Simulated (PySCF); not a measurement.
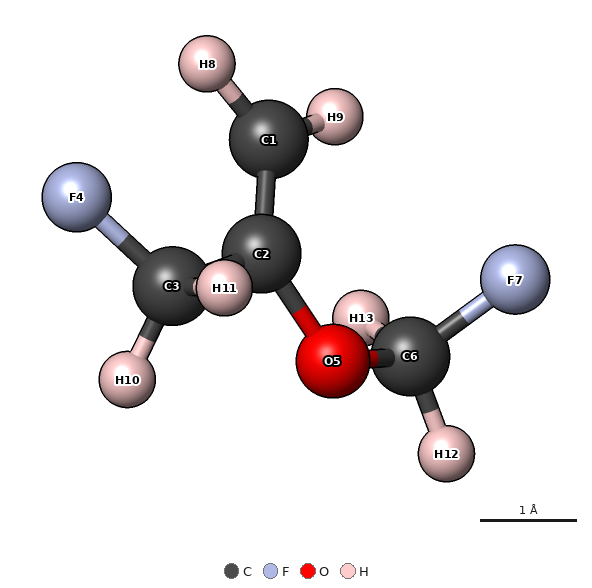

**Figure 1.** The input geometry (ball-and-stick view, seen at a tilt; atoms are numbered from 1 in the order of the input).

# Excited-state calculation, with input and output: C₄H₆F₂O

- system: C₄H₆F₂O
- method: TDDFT PBE0/def2-SVPD, vertical, gas phase, core orbitals frozen in the response (PySCF 2.14.0)

The geometry comes from this level: GFN2-xTB.

## Input
```
{"job": {"kind": "uv", "xc": "PBE0", "basis": "def2-SVPD", "nstates": 6, "ntriplets": 2}, "charge": 0, "multiplicity": 1}
C     -0.330919     1.245442    -0.529913
C     -0.416244     0.044484     0.015054
C     -1.713887    -0.653788     0.329711
F     -2.761393    -0.083720    -0.337846
O      0.635520    -0.769349     0.397952
C      1.907831    -0.385862     0.064517
F      2.327499     0.688549     0.806750
H     -1.228846     1.772884    -0.790764
H      0.599309     1.746311    -0.721258
H     -1.660457    -1.705513     0.029205
H     -1.937932    -0.588526     1.400971
H      2.572688    -1.221521     0.309882
H      2.002444    -0.088906    -0.991989
```

The first line tells a small driver script what to run in PySCF; the rest is the geometry in Å.

Run on 1 CPU thread, shared host.

Command:
```bash
OMP_NUM_THREADS=1 python <driver script> task.json out
```

## Log
```
coarse grid: 11328 points
cycle   1  E = -429.9947053139  dE =  9.024e-01  |g| = 7.153e-01  |ddm| = 5.121e+00
cycle   2  E = -429.9104634418  dE =  8.424e-02  |g| = 1.001e+00  |ddm| = 1.695e+00
cycle   3  E = -430.0875816512  dE = -1.771e-01  |g| = 8.442e-02  |ddm| = 9.640e-01
cycle   4  E = -430.0886163430  dE = -1.035e-03  |g| = 4.919e-02  |ddm| = 1.607e-01
cycle   5  E = -430.0890998441  dE = -4.835e-04  |g| = 1.176e-02  |ddm| = 6.319e-02
cycle   6  E = -430.0891266016  dE = -2.676e-05  |g| = 4.038e-03  |ddm| = 1.907e-02
cycle   7  E = -430.0891305737  dE = -3.972e-06  |g| = 4.976e-04  |ddm| = 5.792e-03
final grid: 111480 points
cycle   8  E = -430.1555223539  dE = -3.923e-05  |g| = 1.043e-02  |ddm| = 1.358e-01
cycle   9  E = -430.1555015931  dE =  2.076e-05  |g| = 1.508e-02  |ddm| = 2.766e-02
cycle  10  E = -430.1555435142  dE = -4.192e-05  |g| = 1.368e-03  |ddm| = 1.454e-02
cycle  11  E = -430.1555439269  dE = -4.126e-07  |g| = 4.155e-04  |ddm| = 2.249e-03
cycle  12  E = -430.1555439579  dE = -3.100e-08  |g| = 1.508e-04  |ddm| = 5.755e-04
cycle  13  E = -430.1555439624  dE = -4.531e-09  |g| = 2.426e-05  |ddm| = 2.000e-04
cycle  14  E = -430.1555439625  dE = -1.028e-10  |g| = 1.164e-05  |ddm| = 5.632e-05
```

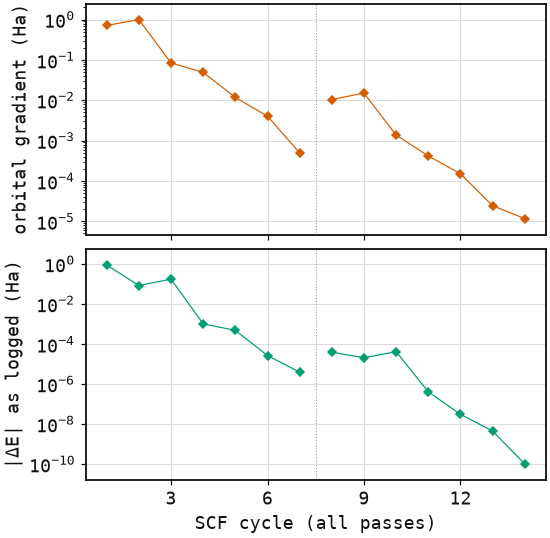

**Figure 2.** Convergence of the self-consistent field: orbital gradient and size of the energy change against the SCF cycle. The dotted line marks the change from a coarse to the final integration grid. The first 7 cycles use a coarse grid, the final grid takes over at cycle 8, and the field converges after 14 cycles in all.

```
converged SCF energy = -430.1555439625

Static polarisability (au): isotropic 55.520, principal 43.851 60.975 61.735

Singlet excitations
state   eV       nm        f      main configurations
  1   6.8057    182.2   0.09206   H->L 0.69, H->L+1 0.24
  2   7.1287    173.9   0.11816   H->L+1 0.72, H->L 0.20
  3   7.5963    163.2   0.05324   H->L+2 0.55, H->L+3 0.31
  4   7.6488    162.1   0.02574   H->L+3 0.57, H->L+2 0.39
  5   7.9612    155.7   0.02222   H->L+4 0.71, H->L+5 0.16
  6   8.3071    149.3   0.04876   H->L+5 0.71, H->L+4 0.18

Triplet excitations (Tamm-Dancoff, eV): 4.4249 6.8406
```

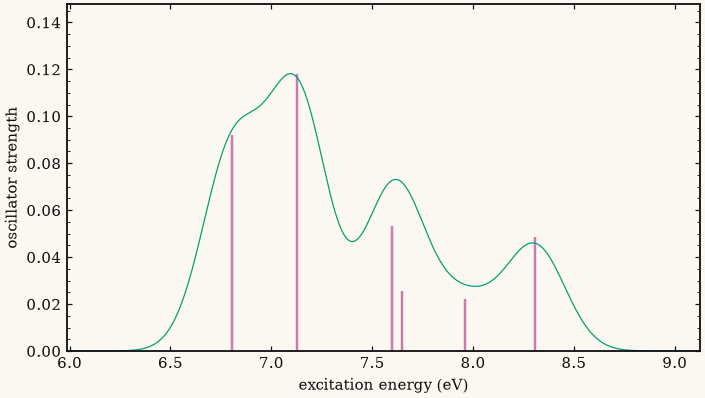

**Figure 3.** Computed excitations as sticks (degenerate states added up, dark ones marked on the axis), with a Gaussian envelope of 0.35 eV full width at half maximum, scaled to the tallest. Of the 6 states the lowest lies at 6.81 eV (f = 0.092); the strongest line is at 7.13 eV, or 174 nm (f = 0.118).

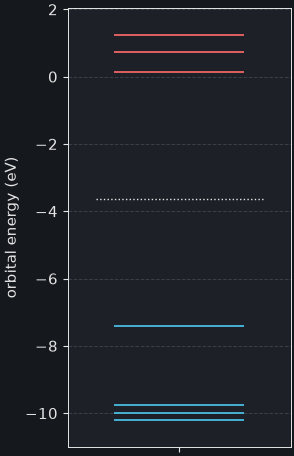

**Figure 4.** Orbital energies near the frontier; the dotted line parts filled from empty levels, and levels within 0.02 eV of each other stand side by side. Highest filled −7.40 eV, lowest empty 0.13 eV, 7.53 eV apart.

## Key numbers

```tsv
quantity	value
outcome	converged
total energy	−430.155544 hartree
HOMO	−7.40 eV
LUMO	0.13 eV
dipole moment	1.63 D
mean polarisability	55.52 a.u.
lowest singlet excitation	6.81 eV
wall time	21 s
peak memory	0.79 GiB
```

Hardware: one thread of Arm Neoverse V2. The machine was shared with other jobs.
